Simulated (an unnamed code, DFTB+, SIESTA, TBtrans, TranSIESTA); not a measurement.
# 1,5-pentanedithiolate between two C chains: electron transport, part 3 of 6

A study of how the conductance of 1,5-pentanedithiolate between two C chains changes with the level of theory. The current runs along the third cell vector; the first and last atoms are layers of the leads.

SIESTA 5.4.2, TranSIESTA 5.4.2, TBtrans 5.4.2, the unnamed code and DFTB+ 25.1 with libNEGF; PBE, numerical atomic orbitals (DZP), PseudoDojo norm-conserving files converted to PSML; other levels are named step by step (the session's first sound run).

So far, conductance (G₀): step 4 (T(E) at 0 V, case PBE, DZP) 0.00540. Also open channels of the lead: step 4 2.00.

## (6) Self-consistent junction under bias, bias 0.3 V

This step: PBE, numerical atomic orbitals (DZP), PseudoDojo norm-conserving files converted to PSML; open system by non-equilibrium Green functions (TranSIESTA 5.4.2).

The lower lead's level is set to +0.15 eV and the upper one's to -0.15 eV. The run starts from the density of the voltage before, since a large jump in bias often fails to converge.

DEV.fdf reads:

```
SystemLabel DEV
NumberOfAtoms 33
NumberOfSpecies 3
%block ChemicalSpeciesLabel
  1 6 C
  2 16 S
  3 1 H
%endblock ChemicalSpeciesLabel
LatticeConstant 1.0 Ang
%block LatticeVectors
  11.267724 0.000000 0.000000
  0.000000 11.037200 0.000000
  0.000000 0.000000 28.819213
%endblock LatticeVectors
AtomicCoordinatesFormat Ang
%block AtomicCoordinatesAndAtomicSpecies
  5.633862 5.518600 0.640000 1
  5.633862 5.518600 1.920000 1
  5.633862 5.518600 3.200000 1
  5.633862 5.518600 4.480000 1
  5.633862 5.518600 5.760000 1
  5.633862 5.518600 7.040000 1
  5.633862 5.518600 8.320000 1
  5.633862 5.518600 9.600000 1
  6.340833 4.129603 10.395851 2
  8.014311 5.021763 11.864258 3
  8.014085 3.250012 11.869114 3
  7.371586 4.136018 11.890218 1
  6.502339 4.138082 13.144855 1
  5.853931 5.023326 13.152794 3
  5.851157 3.254854 13.153084 3
  8.017724 5.019171 14.409606 3
  7.365619 4.137176 14.409608 1
  8.015751 3.253722 14.409609 3
  5.851149 3.254866 15.666130 3
  5.853942 5.023339 15.666425 3
  6.502340 4.138088 15.674361 1
  7.371588 4.136012 16.928998 1
  8.014079 3.250000 16.950098 3
  8.014321 5.021750 16.954961 3
  6.340835 4.129602 18.423365 2
  5.633862 5.518600 19.219213 1
  5.633862 5.518600 20.499213 1
  5.633862 5.518600 21.779213 1
  5.633862 5.518600 23.059213 1
  5.633862 5.518600 24.339213 1
  5.633862 5.518600 25.619213 1
  5.633862 5.518600 26.899213 1
  5.633862 5.518600 28.179213 1
%endblock AtomicCoordinatesAndAtomicSpecies
XC.Functional GGA
XC.Authors PBE
PAO.BasisSize DZP
PAO.EnergyShift 0.01 Ry
PAO.SplitNorm 0.15
Mesh.Cutoff 250 Ry
ElectronicTemperature 300 K
Spin non-polarized
MaxSCFIterations 120
SCF.MustConverge true
SCF.DM.Tolerance 0.002
SCF.H.Tolerance 0.03 eV
TS.SCF.DM.Tolerance 0.0001
TS.SCF.H.Tolerance 3.675e-04 Ry
SCF.Mixer.Method Pulay
SCF.Mixer.Weight 0.1
SCF.Mixer.History 4
WriteMullikenPop 1
%block kgrid.MonkhorstPack
  1 0 0 0.0
  0 1 0 0.0
  0 0 6 0.0
%endblock kgrid.MonkhorstPack
%block TS.Elecs
  Left
  Right
%endblock TS.Elecs
%block TS.Elec.Left
  HS ELEC.TSHS
  chemical-potential Left
  semi-inf-direction -A3
  electrode-position 1
  bulk true
  Eta 0.0001 eV
  Out-of-core true
  tbt.Out-of-core false
%endblock TS.Elec.Left
%block TS.Elec.Right
  HS ELEC.TSHS
  chemical-potential Right
  semi-inf-direction +A3
  electrode-position end -1
  bulk true
  Eta 0.0001 eV
  Out-of-core true
  tbt.Out-of-core false
%endblock TS.Elec.Right
%block TS.ChemPots
  Left
  Right
%endblock TS.ChemPots
%block TS.ChemPot.Left
  mu V/2
  contour.eq
    begin
      C-Left
      T-Left
    end
%endblock TS.ChemPot.Left
%block TS.Contour.C-Left
  part circle
  from -40.0 eV + V/2 to -10 kT + V/2
  points 25
  method g-legendre
%endblock TS.Contour.C-Left
%block TS.Contour.T-Left
  part tail
  from prev to inf
  points 10
  method g-fermi
%endblock TS.Contour.T-Left
%block TS.ChemPot.Right
  mu -V/2
  contour.eq
    begin
      C-Right
      T-Right
    end
%endblock TS.ChemPot.Right
%block TS.Contour.C-Right
  part circle
  from -40.0 eV - V/2 to -10 kT - V/2
  points 25
  method g-legendre
%endblock TS.Contour.C-Right
%block TS.Contour.T-Right
  part tail
  from prev to inf
  points 10
  method g-fermi
%endblock TS.Contour.T-Right
TS.Elecs.Neglect.Principal true
TS.Contours.Eq.Pole 2.5 eV
%block TS.Contours.nEq
  neq
%endblock TS.Contours.nEq
%block TS.Contour.nEq.neq
  part line
  from -|V|/2 - 5 kT to |V|/2 + 5 kT
  delta 0.02 eV
  method mid-rule
%endblock TS.Contour.nEq.neq
SaveElectrostaticPotential true
DM.UseSaveDM true
SolutionMethod transiesta
TS.Voltage 0.3 eV
TS.SCF.dQ.Converge false
TS.Contours.nEq.Eta 0.005 eV
```

Run with:

```sh
OMP_NUM_THREADS=1 mpirun -n 2 siesta DEV.fdf > dzp.scf0.3.out
```

The log of the run:

```text
[set-up: chosen lines alone; mixer, timer, moment and ruler lines and repeats of a warning are left out throughout]
                           *  WELCOME TO SIESTA  *
reinit: Reading from file DEV.fdf
reinit: System Label: DEV
# WARNING: This information might be incomplete!
siesta: System type = chain
initatomlists: Number of atoms, orbitals, and projectors:     33   349   254
redata: Spin configuration                          = none
redata: Mesh Cutoff                                 =   250.0000 Ry
redata: Max. number of SCF Iter                     =      120
Total number of electrons:   106.000000
siesta: k-grid: Number of k-points = 4
ts: Voltage                                         =    0.3000 Volts
ts: Electronic temperature                          =  300.000000 K
ts: Solution method                                 =    BTD
ts:           >> Electrodes <<
ts: >> Left
ts:   Semi-infinite direction for electrode         = negative wrt. E3
ts:   Chemical shift                                =    0.150000 eV
ts:   Electronic temperature                        =  300.000000 K
ts:   Bulk H, S in electrode region                 =    T
ts: >> Right
ts:   Semi-infinite direction for electrode         = positive wrt. E3
ts:   Chemical shift                                =   -0.150000 eV
ts:   Electronic temperature                        =  300.000000 K
ts:   Bulk H, S in electrode region                 =    T
ts:            >> Residual contour <<
ts:    Number of poles                              =   16
ts:    Number of poles                              =   16
ts:          >> Equilibrium contour <<
ts:         >> non-Equilibrium contour <<
 Left principal cell is perfect!
 Right principal cell is perfect!
Attempting to read DM, EDM from TSDE file... Succeeded...
                     *  WELCOME TO TRANSIESTA  *
InitMesh: MESH = 108 x 108 x 288 = 3359232
InitMesh: Mesh cutoff (required, used) =   250.000   253.908 Ry
[...]
transiesta: Charge distribution, target =    106.00000
Total charge                  [Q]  :    106.00509
Device                        [D]  :     56.29473
Left                          [E1] :    22.48837
Left                 / device [C1] :     1.56861
Right                         [E2] :    22.48833
Right                / device [C2] :     1.56863
Other                         [O]  :      1.59643
Excess charge                [dQ]  :  5.09408E-03
ts-q:         D        E1        C1        E2        C2         dQ
ts-q:    56.291    22.488     1.629    22.488     1.451 -0.550E-01
[...]
iscf     Eharris(eV)        E_KS(eV)     FreeEng(eV)     dDmax    Ef(eV) dHmax(eV)
ts-scf:    1    -5399.146176    -5401.694936    -5401.694936  0.175066 -4.668307  3.669089
ts-q:    56.436    22.488     0.958    22.488     1.675 -0.357E+00
ts-scf:    2    -5369.381657    -5390.902473    -5390.902473  0.876171 -4.668307 12.432662
ts-q:    56.554    22.488     1.638    22.488     1.629  0.395E+00
ts-scf:    3    -5420.386307    -5409.383418    -5409.383418  0.889731 -4.668307  2.676733
ts-q:    56.379    22.488     1.605    22.488     1.583  0.140E+00
ts-scf:    4    -5401.621588    -5405.602086    -5405.602086  0.102399 -4.668307  1.262615
ts-q:    56.292    22.488     1.569    22.488     1.564 -0.206E-02
ts-scf:    5    -5400.928432    -5403.310742    -5403.310742  0.056412 -4.668307  0.117351
ts-q:    56.298    22.488     1.570    22.488     1.569  0.103E-01
ts-scf:    6    -5403.735238    -5403.521227    -5403.521227  0.007514 -4.668307  0.042305
ts-q:    56.293    22.488     1.569    22.488     1.566  0.108E-02
ts-scf:    7    -5403.204779    -5403.364509    -5403.364509  0.003978 -4.668307  0.038080
ts-q:    56.295    22.488     1.570    22.488     1.568  0.605E-02
ts-scf:    8    -5403.537245    -5403.450180    -5403.450180  0.001956 -4.668307  0.006420
ts-q:    56.295    22.488     1.570    22.488     1.568  0.556E-02
ts-scf:    9    -5403.434707    -5403.442496    -5403.442496  0.000305 -4.668307  0.002827
ts-q:    56.295    22.488     1.570    22.488     1.568  0.550E-02
ts-scf:   10    -5403.440968    -5403.441744    -5403.441744  0.000120 -4.668307  0.002173
ts-q:    56.295    22.488     1.570    22.488     1.568  0.540E-02
ts-scf:   11    -5403.439826    -5403.440787    -5403.440787  0.000165 -4.668307  0.001128
ts-q:    56.295    22.488     1.570    22.488     1.568  0.535E-02
ts-scf:   12    -5403.439199    -5403.440002    -5403.440002  0.000073 -4.668307  0.000518
SCF Convergence by DM+H criterion
max |DM_out - DM_in|         :     0.0000727183
max |H_out - H_in|      (eV) :     0.0005182035
     Q(TS) - Q(dev)          :     0.0053518857
SCF cycle converged after 12 iterations
[...]
siesta: E_KS(eV) =            -4172.2645
[...]
Max    2.769028    constrained
[...]
Max    2.769028    constrained
[...]
transiesta: Charge distribution, target =    106.00000
Total charge                  [Q]  :    106.00535
Device                        [D]  :     56.29495
Left                          [E1] :    22.48837
Left                 / device [C1] :     1.56957
Right                         [E2] :    22.48833
Right                / device [C2] :     1.56771
Other                         [O]  :      1.59643
Excess charge                [dQ]  :  5.35189E-03
[...]
siesta: Final energy (eV):
siesta:  Band Struct. =   -1348.098883
siesta:       Kinetic =    2672.180662
siesta:       Hartree =    6785.331869
siesta:         Edftu =       0.000000
siesta:       Eso     =       0.000000
siesta:    Ext. field =       0.000000
siesta:         Exch. =   -1351.934464
siesta:         Corr. =    -123.931832
siesta:     Bulk bias =       0.000000
siesta:   Exch.-corr. =   -1475.866296
siesta:  Ion-electron =  -15986.805204
siesta:       Ion-ion =    3832.894470
siesta:       Ekinion =       0.000000
siesta: D3 dispersion =       0.000000
siesta:         Total =   -4172.264500
ts:         E-dN  =       0.222622
ts:     Band Stru =    -753.872987
ts:       Kinetic =    1379.416521
ts:      Ion-elec =  -15925.216566
ts:         Total =   -5403.440002
siesta:         Fermi =      -4.668307
[...]
WARNING: BASIS_ENTHALPY and BASIS_HARRIS_ENTHALPY files are deprecated. They will be removed in future releases.
[...]
dhscf: Vacuum level (max, mean) =    0.133210   -0.327888 eV
[...]
Job completed
Job completed
```

This step gave:

* excess charge of the open region: 0.00535 e

Electrostatic, mean over the points within 1.5 Å of the atoms' projections. Table of potential energy less that at 0 V, bias 0.3 V by z:

```csv
z (Å),"potential energy less that at 0 V, bias 0.3 V (eV)"
0,0.150
2,0.142
4,0.135
6,0.132
8,0.128
10,0.121
12,0.0729
14,0.0118
16,-0.0484
18,-0.108
20,-0.126
22,-0.133
24,-0.134
26,-0.140
28,-0.148
```

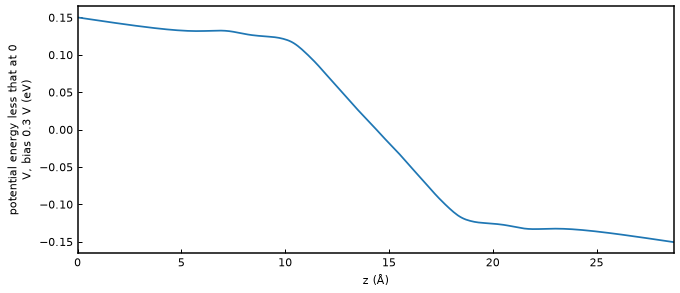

Potential energy less that at 0 V, bias 0.3 V against z.

The open region is not held to a fixed charge; it ends 0.0053 electron over neutrality, which is small.

## (7) Transmission and current under bias, case PBE, DZP, bias 0.3 V

This step: PBE, numerical atomic orbitals (DZP), PseudoDojo norm-conserving files converted to PSML; open system by non-equilibrium Green functions (TBtrans 5.4.2).

The transmission is formed anew from the Hamiltonian under bias, and the current is its integral weighted by the difference of the leads' Fermi functions.

TBT.fdf reads:

```
TS.Voltage 0.3 eV
%block TBT.k
  1 0 0 0.0
  0 1 0 0.0
  0 0 1 0.0
%endblock TBT.k
%block TBT.Contour.line
  from -2.0125 eV to 2.0125 eV
  delta 0.025 eV
  method mid-rule
%endblock TBT.Contour.line
TBT.T.Bulk true
TBT.DOS.Gf true
TBT.T.Eig 3
TBT.Elecs.Eta 0.0001 eV
TBT.DOS.A true
TBT.Current.Orb true
%include DEV.fdf
```

Run with:

```sh
OMP_NUM_THREADS=1 mpirun -n 2 tbtrans TBT.fdf > dzp.tbt0.3.out
```

The log of the run:

```text
[set-up: chosen lines alone; mixer, timer, moment and ruler lines and repeats of a warning are left out throughout]
                           *  WELCOME TO TBtrans  *
reinit: Reading from file TBT.fdf
reinit: System Label: DEV
tbt: Number of transport k-points = 1
tbt: Electronic temperature (reference)             =  300.0000 K
tbt: Voltage                                        =    0.3000 Volts
tbt:           >> Electrodes <<
tbt: >> Left
tbt:   Chemical shift                               =    0.150000 eV
tbt:   Electronic temperature                       =  300.000000 K
tbt:   Electrode self-energy imaginary Eta          =  0.1000E-03 eV
tbt: >> Right
tbt:   Chemical shift                               =   -0.150000 eV
tbt:   Electronic temperature                       =  300.000000 K
tbt:   Electrode self-energy imaginary Eta          =  0.1000E-03 eV
ts:              >> TBtrans contour <<
 Left principal cell is perfect!
 Right principal cell is perfect!
Region (21): [A]-device
  [ 7 -- 27 ]
  [ 1 -- 6 ]
  [ 7 -- 15 ]
  [ 28 -- 33 ]
  [ 19 -- 27 ]
Region (4): [TRI] device region
tbt: Estimated file size of DEV.TBT.nc: 16.004 MB
[...]
Currents (ensure entire Fermi function window):
Left -> Right, V [V] / I [A]: 0.300000     V / 0.657976E-07 A
Left -> Right, V [V] / P [W]: 0.300000     V / -.132223E-07 W
```

This step gave:

```
transmission at the Fermi level : 0.005017
current                         : 1.32e-7 A, both spins
```

One spin; bias 0.3 V. The transmission by energy, zero at the mean Fermi level:

| energy (eV) | transmission |
| --- | --- |
| -2.0000 | 0.0699 |
| -1.7500 | 0.0741 |
| -1.5000 | 0.0818 |
| -1.2500 | 0.0898 |
| -1.1000 | 0.0917 |
| -1.0000 | 0.0902 |
| -0.7500 | 0.0735 |
| -0.5000 | 0.0431 |
| -0.2500 | 0.0174 |
| 0.0000 | 0.00502 |
| 0.2500 | 0.00105 |
| 0.5000 | 1.4e-4 |
| 0.7500 | 2.1e-5 |
| 1.0000 | 3.4e-5 |
| 1.2500 | 3.9e-5 |
| 1.5000 | 3.0e-5 |
| 1.7500 | 4.0e-5 |
| 2.0000 | 1.3e-4 |

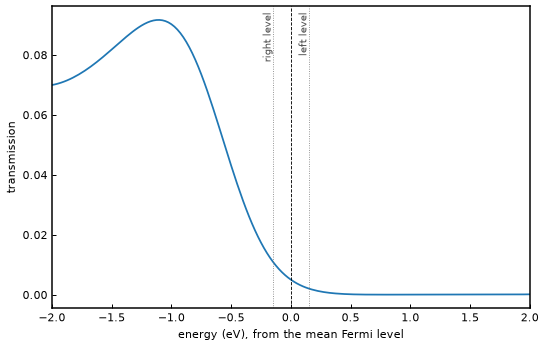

Transmission, plotted against energy.

The current is 0.132 μA for both spins, so I/V is 0.00566 G0. TBtrans prints one spin, half of that. By hand: Landauer's sum over the window from -0.15 to 0.15 eV: T at five even points is 0.0110, 0.00752, 0.00502, 0.00325, 0.00205, Simpson's rule gives a mean of 0.00551, and I ≈ 77.48 µS × 0.00551 × 0.3 V = 0.128 μA, with sharp Fermi edges.

## (8) Self-consistent junction under bias, bias 0.6 V

This step: PBE, numerical atomic orbitals (DZP), PseudoDojo norm-conserving files converted to PSML; open system by non-equilibrium Green functions (TranSIESTA 5.4.2).

The bias moves on to 0.6 V from the last converged density.

Edit DEV.fdf of step 6 so:

```diff
@@ -155,3 +155,3 @@
 SolutionMethod transiesta
-TS.Voltage 0.3 eV
+TS.Voltage 0.6 eV
 TS.SCF.dQ.Converge false
```

Run with:

```sh
OMP_NUM_THREADS=1 mpirun -n 2 siesta DEV.fdf > dzp.scf0.6.out
```

The log of the run:

```text
[...]
initatomlists: Number of atoms, orbitals, and projectors:     33   349   254
siesta: k-grid: Number of k-points = 4
ts: Voltage                                         =    0.6000 Volts
Attempting to read DM, EDM from TSDE file... Succeeded...
InitMesh: MESH = 108 x 108 x 288 = 3359232
[...]
iscf     Eharris(eV)        E_KS(eV)     FreeEng(eV)     dDmax    Ef(eV) dHmax(eV)
[...]
ts-scf:    9    -5403.429994    -5403.436728    -5403.436728  0.000265 -4.668307  0.002689
ts-q:    56.295    22.488     1.571    22.488     1.567  0.557E-02
[...]
ts-q:    56.295    22.488     1.571    22.488     1.567  0.543E-02
ts-scf:   12    -5403.433679    -5403.434480    -5403.434480  0.000077 -4.668307  0.000533
[...]
SCF Convergence by DM+H criterion
max |DM_out - DM_in|         :     0.0000767384
max |H_out - H_in|      (eV) :     0.0005333305
     Q(TS) - Q(dev)          :     0.0054325932
SCF cycle converged after 12 iterations
Total charge                  [Q]  :    106.00543
Excess charge                [dQ]  :  5.43259E-03
siesta:         Total =   -4172.258978
siesta:         Fermi =      -4.668307
dhscf: Vacuum level (max, mean) =    0.283215   -0.327843 eV
Job completed
```

Electrostatic, mean over the points within 1.5 Å of the atoms' projections. Table of potential energy less that at 0 V, bias 0.6 V by z:

```csv
z (Å),"potential energy less that at 0 V, bias 0.6 V (eV)"
0,0.300
2,0.284
4,0.270
6,0.264
8,0.256
10,0.241
12,0.146
14,0.0233
16,-0.0970
18,-0.215
20,-0.252
22,-0.266
24,-0.267
26,-0.280
28,-0.295
```

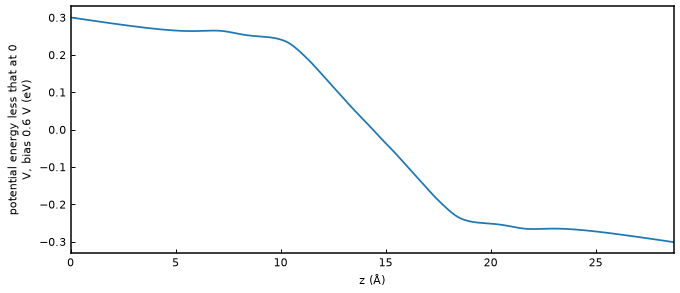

Potential energy less that at 0 V, bias 0.6 V, plotted against z.

The open region is not held to a fixed charge; it ends 0.0054 electron over neutrality, which is small.

## (9) Transmission and current under bias, case PBE, DZP, bias 0.6 V

This step: PBE, numerical atomic orbitals (DZP), PseudoDojo norm-conserving files converted to PSML; open system by non-equilibrium Green functions (TBtrans 5.4.2).

Edit TBT.fdf of step 7 so:

```diff
@@ -1,2 +1,2 @@
-TS.Voltage 0.3 eV
+TS.Voltage 0.6 eV
 %block TBT.k
```

Run with:

```sh
OMP_NUM_THREADS=1 mpirun -n 2 tbtrans TBT.fdf > dzp.tbt0.6.out
```

The log of the run:

```text
[set-up: chosen lines alone; mixer, timer, moment and ruler lines and repeats of a warning are left out throughout]
                           *  WELCOME TO TBtrans  *
reinit: Reading from file TBT.fdf
reinit: System Label: DEV
tbt: Number of transport k-points = 1
tbt: Electronic temperature (reference)             =  300.0000 K
tbt: Voltage                                        =    0.6000 Volts
tbt:           >> Electrodes <<
tbt: >> Left
tbt:   Chemical shift                               =    0.300000 eV
tbt:   Electronic temperature                       =  300.000000 K
[...]
tbt:   Electronic temperature                       =  300.000000 K
tbt:   Electrode self-energy imaginary Eta          =  0.1000E-03 eV
ts:              >> TBtrans contour <<
 Left principal cell is perfect!
 Right principal cell is perfect!
Region (21): [A]-device
  [ 7 -- 27 ]
  [ 1 -- 6 ]
  [ 7 -- 15 ]
  [ 28 -- 33 ]
  [ 19 -- 27 ]
Region (4): [TRI] device region
tbt: Estimated file size of DEV.TBT.nc: 16.004 MB
[...]
Currents (ensure entire Fermi function window):
Left -> Right, V [V] / I [A]: 0.600000     V / 0.144420E-06 A
Left -> Right, V [V] / P [W]: 0.600000     V / -.644268E-07 W
```

One spin; bias 0.6 V. Transmission against energy, zero at the mean Fermi level:

```
energy (eV)  transmission
    -2.0000        0.0714
    -1.7500        0.0752
    -1.5000        0.0819
    -1.2500        0.0873
    -1.2000        0.0875
    -1.0000        0.0833
    -0.7500        0.0641
    -0.5000        0.0366
    -0.2500        0.0150
     0.0000       0.00438
     0.2500        8.8e-4
     0.5000        9.9e-5
     0.7500        2.2e-5
     1.0000        4.8e-5
     1.2500        5.2e-5
     1.5000        3.6e-5
     1.7500        3.5e-5
     2.0000        1.1e-4
```

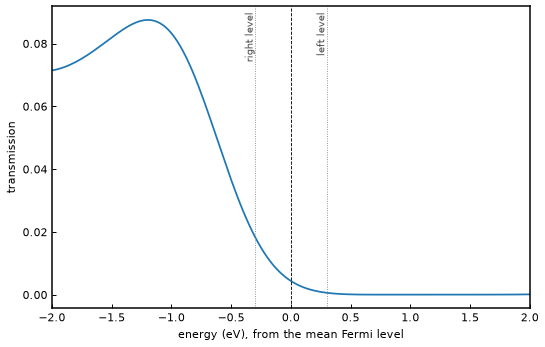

Transmission against energy.

The current is 0.289 μA for both spins, so I/V is 0.00621 G0. TBtrans prints one spin, half of that.

(Part 3 of 6 ends here.)

[Logs are printed without paths, hosts, clocks, repeated set-up lines and the standing remarks that a program may print on its own settings, such as how far it seeks lower states.]

[Hosts, paths, dates, database ids (printed as entryN), source tags and the programs' standing remarks are cut or masked in the printed files.]

[The hand estimate by Mott's formula is printed only where it lies within 25 % of the full integral.]
